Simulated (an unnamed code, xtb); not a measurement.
Ligand exchange: C2H3Cl2F + SiH3(SeH) → CHCl2F + Se(CH3)(SiH3)

Species: C2H3Cl2F (1,1-dichloro-1-fluoroethane) `CC(F)(Cl)Cl`, singlet; SiH3(SeH), singlet; CHCl2F `FC(Cl)Cl`, singlet; Se(CH3)(SiH3), singlet. The partners trade CH3 for H: C–CH3 and Se–H bonds give way to C–H and Se–CH3.

Shapes, held fixed at every level: PBE0-D4/def2-TZVP. Programs: unnamed code, xtb 6.7.1. The zero-point and thermal change to 298 K, harmonic and unscaled (PBE0-D4/def2-TZVP), is +7.6 kJ/mol.

```tsv
level	kind	ΔH(298 K) (kJ/mol)	less CCSD(T)/def2-TZVPP
GFN2-xTB	semi-empirical	+61.6	+23.1
HF/def2-SVP	Hartree–Fock	+49.7	+11.2
HF/def2-TZVPP	Hartree–Fock	+37.6	-0.9
SPW92/def2-TZVPP	LDA	+48.1	+9.6
r2SCAN-D4/def2-TZVPP	meta-GGA	+40.8	+2.3
wB97M-V/def2-TZVPP	range-separated hybrid	+40.8	+2.3
MP2/def2-TZVPP	perturbation theory	+38.1	-0.4
CCSD/def2-TZVPP	coupled cluster or CI	+38.4	-0.1
CCSD(T)/def2-TZVPP	coupled cluster or CI	+38.5	0.0
```

The highest level, CCSD(T)/def2-TZVPP, gives ΔH(298 K) = +38.5 kJ/mol; the levels span +37.6 to +61.6. The column of differences is taken from that level and isn't an error. No measured value is set beside it here. Relativity is left out for Se. Outer-core shells of Se are correlated in most correlated rows, in sets that cover them unevenly.

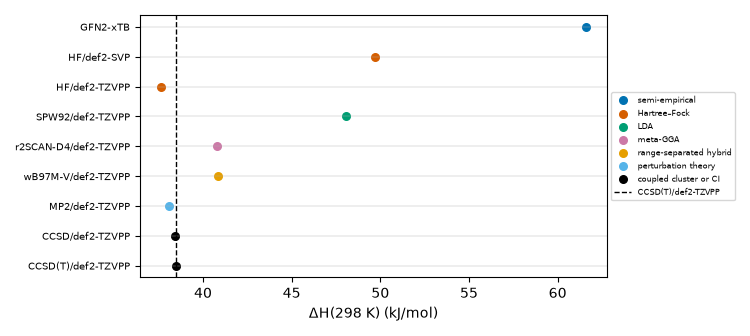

The values of the table, level by level.

The unnamed code was a development build.
